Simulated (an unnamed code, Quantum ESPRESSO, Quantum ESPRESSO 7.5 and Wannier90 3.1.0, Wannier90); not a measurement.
# zigzag Zn chain, bond 2.60 Å, width 1.6 Å: Wannier functions and conductance

Aim: a Wannier model and the conductance steps that follow from it, for this wire: zigzag Zn chain, bond 2.60 Å, width 1.6 Å.

Program: Quantum ESPRESSO 7.5 and Wannier90 3.1.0. Level of theory: plane-wave DFT, PBE, PseudoDojo norm-conserving pseudopotentials (cross-check by the unnamed code with PAW datasets). Results are calculated unless marked as measured.

## (1) Set-up

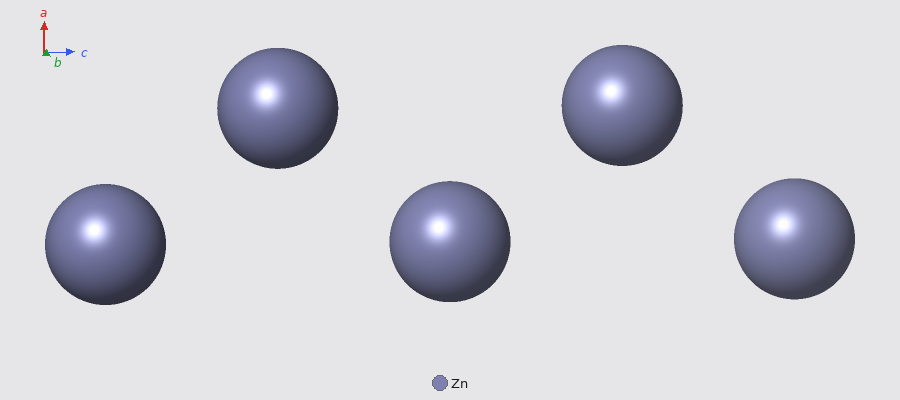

Start, viewed from the side, with the c axis across the page; zinc blue. 1×1×2 cells are drawn. Some periodic images of atoms are drawn too.

The cell holds 2 atoms: 2 Zn. Its edges and angles: a = 9.000 Å, b = 8.000 Å, c = 4.099 Å, α = 90.0°, β = 90.0°, γ = 90.0°. Vacuum lies along a and b. The structure's axis is c.

## (2) Self-consistent run

scf.in reads:

```
&control
  prefix = 'scf'
  outdir = './out'
  pseudo_dir = './pseudo'
  calculation = 'scf'
  tprnfor = .true.
/
&system
  ibrav = 0
  nat = 2
  ntyp = 1
  ecutwfc = 76
  ecutrho = 304
  occupations = 'smearing'
  smearing = 'mv'
  degauss = 0.005
/
&electrons
  conv_thr = 1e-07
  mixing_beta = 0.4
  electron_maxstep = 120
  mixing_mode = 'local-TF'
/
ATOMIC_SPECIES
  Zn  65.3800  Zn.dojo-sr-pbe-0.4.1-standard.upf
CELL_PARAMETERS angstrom
  9.00000000000000 0.00000000000000 0.00000000000000
  0.00000000000000 8.00000000000000 0.00000000000000
  0.00000000000000 0.00000000000000 4.09878030638384
ATOMIC_POSITIONS crystal
  Zn  -0.088888888900 0.000000000000 0.000000000000
  Zn  0.088888888900 0.000000000000 0.500000000000
K_POINTS automatic
  1 1 16 0 0 0
```

Command:

```bash
$ OMP_NUM_THREADS=1 mpirun -n 4 pw.x -nk 1 -in scf.in > scf.out
```

The program printed:

```text
Program PWSCF v.7.5 starts
[citation notice left out]

     Parallel version (MPI & OpenMP), running on       4 processor cores
     Number of MPI processes:                 4
     Threads/MPI process:                     1

     MPI processes distributed on     1 nodes
[...]
Current dimensions of program PWSCF are:
     Max number of different atomic species (ntypx) = 10
     Max number of k-points (npk) =  40000
     Max angular momentum in pseudopotentials (lmaxx) =  4
     Message from routine setup:
     using ibrav=0 with symmetry is DISCOURAGED, use correct ibrav instead

     R & G space division:  proc/nbgrp/npool/nimage =       4
     Subspace diagonalization in iterative solution of the eigenvalue problem:
     a serial algorithm will be used

     Parallelization info
     --------------------
     sticks:   dense  smooth     PW     G-vecs:    dense   smooth      PW
     Min        1555    1555    424                44554    44554    6387
     Max        1556    1556    425                44555    44555    6388
     Sum        6221    6221   1699               178219   178219   25549

     Using Slab Decomposition

     bravais-lattice index     =            0
     lattice parameter (alat)  =      17.0075  a.u.
     unit-cell volume          =    1991.5157 (a.u.)^3
     number of atoms/cell      =            2
     number of atomic types    =            1
     number of electrons       =        40.00
     number of Kohn-Sham states=           24
     kinetic-energy cutoff     =      76.0000  Ry
     charge density cutoff     =     304.0000  Ry
     scf convergence threshold =      1.0E-07
     mixing beta               =       0.4000
     number of iterations used =            8  local-TF  mixing
     Exchange-correlation= PBE
                           (   1   4   3   4   0   0   0)

     celldm(1)=  17.007535  celldm(2)=   0.000000  celldm(3)=   0.000000
     celldm(4)=   0.000000  celldm(5)=   0.000000  celldm(6)=   0.000000

     crystal axes: (cart. coord. in units of alat)
               a(1) = (   1.000000   0.000000   0.000000 )
               a(2) = (   0.000000   0.888889   0.000000 )
               a(3) = (   0.000000   0.000000   0.455420 )

     reciprocal axes: (cart. coord. in units 2 pi/alat)
               b(1) = (  1.000000  0.000000  0.000000 )
               b(2) = (  0.000000  1.125000  0.000000 )
               b(3) = (  0.000000  0.000000  2.195775 )

     PseudoPot. # 1 for Zn read from file:
     ./pseudo/Zn.dojo-sr-pbe-0.4.1-standard.upf
     Pseudo is Norm-conserving + core correction, Zval = 20.0
     Generated using ONCVPSP code by D. R. Hamann
     Using radial grid of 1326 points,  6 beta functions with:
                l(1) =   0
                l(2) =   0
                l(3) =   1
                l(4) =   1
                l(5) =   2
                l(6) =   2

     atomic species   valence    mass     pseudopotential
     Zn               20.00    65.38000     Zn( 1.00)

      8 Sym. Ops., with inversion, found ( 4 have fractional translation)

   Cartesian axes

     site n.     atom                  positions (alat units)
         1        Zn     tau(   1) = (  -0.0888889   0.0000000   0.0000000  )
         2        Zn     tau(   2) = (   0.0888889   0.0000000   0.2277100  )

     number of k points=     9  Marzari-Vanderbilt smearing, width (Ry)=  0.0050
                       cart. coord. in units 2pi/alat
        k(    1) = (   0.0000000   0.0000000   0.0000000), wk =   0.1250000
        k(    2) = (   0.0000000   0.0000000   0.1372359), wk =   0.2500000
        k(    3) = (   0.0000000   0.0000000   0.2744719), wk =   0.2500000
        k(    4) = (   0.0000000   0.0000000   0.4117078), wk =   0.2500000
        k(    5) = (   0.0000000   0.0000000   0.5489438), wk =   0.2500000
        k(    6) = (   0.0000000   0.0000000   0.6861797), wk =   0.2500000
        k(    7) = (   0.0000000   0.0000000   0.8234157), wk =   0.2500000
        k(    8) = (   0.0000000   0.0000000   0.9606516), wk =   0.2500000
        k(    9) = (   0.0000000   0.0000000  -1.0978876), wk =   0.1250000

     Dense  grid:   178219 G-vectors     FFT dimensions: (  96,  90,  48)

     Estimated max dynamical RAM per process >      69.65 MB

     Estimated total dynamical RAM >     278.60 MB

     Initial potential from superposition of free atoms

     starting charge      39.9997, renormalised to      40.0000

     negative rho (up, down):  3.646E-07 0.000E+00
     Starting wfcs are   20 randomized atomic wfcs +    4 random wfcs

     total cpu time spent up to now is        1.2 secs

     per-process dynamical memory:    47.0 Mb

     Self-consistent Calculation

     iteration #  1     ecut=    76.00 Ry     beta= 0.40
     Davidson diagonalization with overlap
     ethr =  1.00E-02,  avg # of iterations =  6.8

     Threshold (ethr) on eigenvalues was too large:
     Diagonalizing with lowered threshold

     Davidson diagonalization with overlap
     ethr =  1.56E-05,  avg # of iterations =  6.7

     negative rho (up, down):  8.401E-06 0.000E+00

     total cpu time spent up to now is        4.6 secs

     total energy              =    -836.01974945 Ry
     estimated scf accuracy    <       0.00720507 Ry

     iteration #  2     ecut=    76.00 Ry     beta= 0.40
[...]
negative rho (up, down):  4.521E-04 0.000E+00

[...]
total energy              =    -836.01873808 Ry
     estimated scf accuracy    <       0.00348367 Ry

     iteration #  3     ecut=    76.00 Ry     beta= 0.40
[...]
negative rho (up, down):  4.353E-05 0.000E+00

[...]
total energy              =    -836.01916824 Ry
     estimated scf accuracy    <       0.00025120 Ry

     iteration #  4     ecut=    76.00 Ry     beta= 0.40
[...]
negative rho (up, down):  2.995E-05 0.000E+00

[...]
total energy              =    -836.01920042 Ry
     estimated scf accuracy    <       0.00008108 Ry

     iteration #  5     ecut=    76.00 Ry     beta= 0.40
[...]
total energy              =    -836.01919686 Ry
     estimated scf accuracy    <       0.00002070 Ry

     iteration #  6     ecut=    76.00 Ry     beta= 0.40
[...]
total energy              =    -836.01920301 Ry
     estimated scf accuracy    <       0.00000388 Ry

     iteration #  7     ecut=    76.00 Ry     beta= 0.40
[...]
total energy              =    -836.01920269 Ry
     estimated scf accuracy    <       0.00000109 Ry

     iteration #  8     ecut=    76.00 Ry     beta= 0.40
[...]
End of self-consistent calculation

          k = 0.0000 0.0000 0.0000 ( 22239 PWs)   bands (ev):

  -127.6749-127.6729 -81.8486 -81.8465 -81.8422 -81.8300 -81.8264 -81.8211
    -8.9444  -8.8499  -8.8234  -8.7059  -8.6332  -8.4818  -8.4342  -8.4075
    -8.3512  -8.2442  -6.7009  -2.5368  -0.8513   0.4535   1.6612   1.8229

          k = 0.0000 0.0000 0.1372 ( 22263 PWs)   bands (ev):

  -127.6748-127.6729 -81.8486 -81.8465 -81.8421 -81.8304 -81.8261 -81.8211
    -8.9463  -8.8475  -8.8134  -8.7078  -8.6359  -8.4793  -8.4341  -8.4071
    -8.3599  -8.2425  -6.6684  -2.5183  -0.8149   0.4838   1.2774   1.8533

          k = 0.0000 0.0000 0.2745 ( 22299 PWs)   bands (ev):

  -127.6748-127.6730 -81.8485 -81.8466 -81.8420 -81.8313 -81.8254 -81.8211
    -8.9489  -8.8411  -8.7865  -8.7129  -8.6436  -8.4721  -8.4336  -8.4063
    -8.3822  -8.2407  -6.5700  -2.4715  -0.7061   0.5370   0.5725   1.9414

          k = 0.0000 0.0000 0.4117 ( 22297 PWs)   bands (ev):

  -127.6747-127.6731 -81.8484 -81.8467 -81.8416 -81.8324 -81.8245 -81.8211
    -8.9479  -8.8332  -8.7488  -8.7194  -8.6553  -8.4619  -8.4325  -8.4118
    -8.4052  -8.2442  -6.4036  -2.4339  -0.5263  -0.1991   0.7096   2.0750

          k = 0.0000 0.0000 0.5489 ( 22295 PWs)   bands (ev):

  -127.6746-127.6732 -81.8483 -81.8468 -81.8412 -81.8336 -81.8238 -81.8211
    -8.9411  -8.8270  -8.7257  -8.7049  -8.6696  -8.4503  -8.4437  -8.4298
    -8.4044  -8.2560  -6.1669  -2.5106  -0.7381  -0.2777   0.8655   2.2068

          k = 0.0000 0.0000 0.6862 ( 22276 PWs)   bands (ev):

  -127.6744-127.6733 -81.8481 -81.8470 -81.8406 -81.8349 -81.8231 -81.8212
    -8.9282  -8.8259  -8.7300  -8.6849  -8.6593  -8.4743  -8.4387  -8.4242
    -8.4043  -8.2765  -5.8588  -2.8443  -0.9102   0.0365   0.9480   2.2254

[...]
the Fermi energy is    -1.6513 ev

!    total energy              =    -836.01920299 Ry
     estimated scf accuracy    <       0.00000009 Ry
     smearing contrib. (-TS)   =       0.00000000 Ry
     internal energy E=F+TS    =    -836.01920299 Ry

     The total energy is F=E-TS. E is the sum of the following terms:
     one-electron contribution =   -1301.58546218 Ry
     hartree contribution      =     639.37432886 Ry
     xc contribution           =     -89.53707657 Ry
     ewald contribution        =     -84.27099310 Ry

     convergence has been achieved in   8 iterations

     Forces acting on atoms (cartesian axes, Ry/au):

     atom    1 type  1   force =    -0.01250923    0.00000000    0.00000000
     atom    2 type  1   force =     0.01250923    0.00000000    0.00000000

     Total force =     0.017691     Total SCF correction =     0.000038

[...]
=------------------------------------------------------------------------------=
   JOB DONE.
=------------------------------------------------------------------------------=
```

Elapsed: 17 s, on 4 MPI ranks of Intel Xeon Platinum 8488C (Sapphire Rapids), shared host; peak memory 0.47 GiB.

This step gave:

```
free energy  : -11374.6207 eV
Fermi energy : -1.651 eV
```

The program's own clock; routines nest. Time by routine:

```
  routine  wall time (s)  calls
    PWSCF           15.8      1
electrons          14.45      1
  c_bands          10.41      9
  cegterg           9.96     81
    h_psi           8.69    321
     fftw           8.21  12058
 vloc_psi           7.97    321
  mix_rho            2.1      9
 sum_band           1.67      9
 init_run           1.12      1
     ffts           0.94    870
      fft           0.67    101
   hinit0           0.58      1
  wfcinit           0.44      1
```

The run needed 8 iterations to bring the estimated error under 1e-07 Ry; the largest force on any atom, held or free, is 0.32 eV/Å.

## (3) Full uniform mesh without symmetry

Wannier90 needs the states on a whole uniform mesh, listed point by point, without symmetry.

nscf.in is the input of step 2 with these lines changed:

```diff
@@ -1,7 +1,6 @@
 &control
-  prefix = 'scf'
+  prefix = 'nscf'
   outdir = './out'
   pseudo_dir = './pseudo'
-  calculation = 'scf'
-  tprnfor = .true.
+  calculation = 'nscf'
 /
@@ -16,5 +15,8 @@
   degauss = 0.005
+  nosym = .true.
+  noinv = .true.
+  nbnd = 58
 /
 &electrons
-  conv_thr = 1e-07
+  conv_thr = 1e-08
   mixing_beta = 0.4
@@ -22,2 +24,3 @@
   mixing_mode = 'local-TF'
+  diago_full_acc = .true.
 /
@@ -32,3 +35,11 @@
   Zn  0.088888888900 0.000000000000 0.500000000000
-K_POINTS automatic
-  1 1 16 0 0 0
+K_POINTS crystal
+8
+  0.0000000000 0.0000000000 0.0000000000 0.125
+  0.0000000000 0.0000000000 0.1250000000 0.125
+  0.0000000000 0.0000000000 0.2500000000 0.125
+  0.0000000000 0.0000000000 0.3750000000 0.125
+  0.0000000000 0.0000000000 0.5000000000 0.125
+  0.0000000000 0.0000000000 0.6250000000 0.125
+  0.0000000000 0.0000000000 0.7500000000 0.125
+  0.0000000000 0.0000000000 0.8750000000 0.125
```

Command:

```bash
$ cp -r out/scf.save out/nscf.save
$ cp out/scf.xml out/nscf.xml
$ OMP_NUM_THREADS=1 mpirun -n 4 pw.x -nk 1 -in nscf.in > nscf.out
```

The program printed:

```text
[banner, memory and clock lines left out]
Program PWSCF v.7.5 starts
[citation notice left out]

[...]
bravais-lattice index     =            0
     lattice parameter (alat)  =      17.0075  a.u.
     unit-cell volume          =    1991.5157 (a.u.)^3
     number of atoms/cell      =            2
     number of atomic types    =            1
     number of electrons       =        40.00
     number of Kohn-Sham states=           58
     kinetic-energy cutoff     =      76.0000  Ry
     charge density cutoff     =     304.0000  Ry
     Exchange-correlation= PBE
                           (   1   4   3   4   0   0   0)

[...]
PseudoPot. # 1 for Zn read from file:
     ./pseudo/Zn.dojo-sr-pbe-0.4.1-standard.upf
     Pseudo is Norm-conserving + core correction, Zval = 20.0
     Generated using ONCVPSP code by D. R. Hamann
     Using radial grid of 1326 points,  6 beta functions with:
                l(1) =   0
                l(2) =   0
                l(3) =   1
                l(4) =   1
                l(5) =   2
                l(6) =   2

     atomic species   valence    mass     pseudopotential
     Zn               20.00    65.38000     Zn( 1.00)

     No symmetry found

[...]
number of k points=     8  Marzari-Vanderbilt smearing, width (Ry)=  0.0050
[...]
Dense  grid:   178219 G-vectors     FFT dimensions: (  96,  90,  45)

     The potential is recalculated from file :
     ./out/nscf.save/charge-density

     Starting wfcs are   20 randomized atomic wfcs +   38 random wfcs

     Band Structure Calculation
     Davidson diagonalization with overlap

     ethr =  2.50E-11,  avg # of iterations = 36.4

     End of band structure calculation

          k = 0.0000 0.0000 0.0000 ( 22239 PWs)   bands (ev):

  -127.6796-127.6776 -81.8525 -81.8505 -81.8462 -81.8339 -81.8304 -81.8251
    -8.9469  -8.8523  -8.8260  -8.7085  -8.6358  -8.4845  -8.4368  -8.4101
    -8.3538  -8.2469  -6.7014  -2.5371  -0.8515   0.4527   1.6608   1.8231
     2.4231   3.3007   3.4254   3.8497   4.2415   4.9993   5.9738   6.5986
     6.9112   6.9891   7.8706   8.2119   8.8702   9.1439   9.2182   9.3344
     9.3650   9.5644   9.7199  10.3403  10.3972  10.8731  11.0592  11.1037
    11.2194  11.8878  11.9201  12.2051  12.5692  12.6069  12.7756  12.8307
    12.8528  13.8165

          k = 0.0000 0.0000 0.2745 ( 22299 PWs)   bands (ev):

  -127.6795-127.6777 -81.8525 -81.8505 -81.8459 -81.8353 -81.8293 -81.8251
    -8.9514  -8.8435  -8.7891  -8.7154  -8.6462  -8.4747  -8.4362  -8.4089
    -8.3849  -8.2434  -6.5705  -2.4718  -0.7063   0.5367   0.5718   1.9415
     2.5003   3.4550   3.5387   3.9886   4.8053   5.3406   5.8648   6.2701
     6.3246   7.0275   7.5930   8.0010   8.4757   8.7733   8.9530   9.1083
     9.3578   9.7745   9.9333  10.3781  10.4000  10.5931  10.7479  10.7737
    11.2599  11.3634  11.3955  11.9420  12.4362  12.4612  13.2644  14.0474
    14.0620  14.1864

[...]
the Fermi energy is    -1.9177 ev
     (compare with:    -1.6513 eV, computed in scf)

[...]
```

Elapsed: 25 s, on 4 MPI ranks; peak memory 0.35 GiB; 97 s of CPU time.

This step gave:

```
Fermi energy : -1.918 eV
```

The program's own clock; routines nest. Time by routine:

```csv
routine,wall time (s),calls
PWSCF,23.85,1
electrons,23.11,1
c_bands,23.11,1
cegterg,22.07,17
h_psi,14.66,316
vloc_psi,13.44,316
fftw,11.72,17648
cdiaghg,1.07,299
init_run,0.6,1
h_psi:calbec,0.59,316
calbec,0.59,316
hinit0,0.51,1
fft,0.5,11
add_vuspsi,0.43,316
```

## (4) Neighbour list from wannier90 -pp, with num_wann = 8

A first try, with customary settings: the .win file sets projections and windows, and states in the frozen window are kept exactly.

wan_try.win reads:

```
num_wann = 8
num_bands = 58
num_iter = 200
num_print_cycles = 20
conv_tol = 1e-8
conv_window = 5
guiding_centres = true
dis_num_iter = 1500
dis_conv_tol = 1e-8
dis_win_min = -12.6513
dis_win_max = 7.3487
dis_froz_max = -0.1513
search_shells = 120
fermi_energy = -1.6513

transport = true
transport_mode = bulk
one_dim_axis = z
dist_cutoff = 16.3
dist_cutoff_mode = one_dim
tran_win_min = -4.0
tran_win_max = 2.0
tran_energy_step = 0.02

bands_plot = true
bands_num_points = 96
begin kpoint_path
G 0.0 0.0 0.0 Z 0.0 0.0 0.5
end kpoint_path

begin projections
Zn:s;p
end projections

begin unit_cell_cart
ang
  9.0000000000 0.0000000000 0.0000000000
  0.0000000000 8.0000000000 0.0000000000
  0.0000000000 0.0000000000 4.0987803064
end unit_cell_cart

begin atoms_frac
  Zn -0.0888888889 0.0000000000 0.0000000000
  Zn 0.0888888889 0.0000000000 0.5000000000
end atoms_frac

mp_grid = 1 1 8
begin kpoints
  0.0 0.0 0.0000000000
  0.0 0.0 0.1250000000
  0.0 0.0 0.2500000000
  0.0 0.0 0.3750000000
  0.0 0.0 0.5000000000
  0.0 0.0 0.6250000000
  0.0 0.0 0.7500000000
  0.0 0.0 0.8750000000
end kpoints
```

Command:

```bash
$ OMP_NUM_THREADS=1 wannier90.x -pp wan_try > wan_try.pp.log
```

## (5) Overlaps and projections

The follow-up step for that run.

wan_try.p2w.in reads:

```
&inputpp
  prefix = 'nscf'
  outdir = './out'
  seedname = 'wan_try'
  write_mmn = .true.
  write_amn = .true.
  write_unk = .false.
/
```

Command:

```bash
$ OMP_NUM_THREADS=1 mpirun -n 4 pw2wannier90.x -in wan_try.p2w.in > wan_try.p2w.out
```

Wall time 7.2 s (4 MPI ranks); peak memory 0.32 GiB; 28 s of CPU time.

[end of part 1 of 6]

[Logs are printed without paths, hosts, clocks, repeated set-up lines and the standing remarks that a program may print on its own settings, such as how far it seeks lower states.]

[Hosts, paths, dates, database ids (printed as entryN), source tags and the programs' standing remarks are cut or masked in the printed files.]

[Maps of the electrostatic potential energy from the unnamed code leave out the sawtooth potential of an applied field or a dipole correction, so their vacuum need not be flat; planar profiles and work functions include it.]
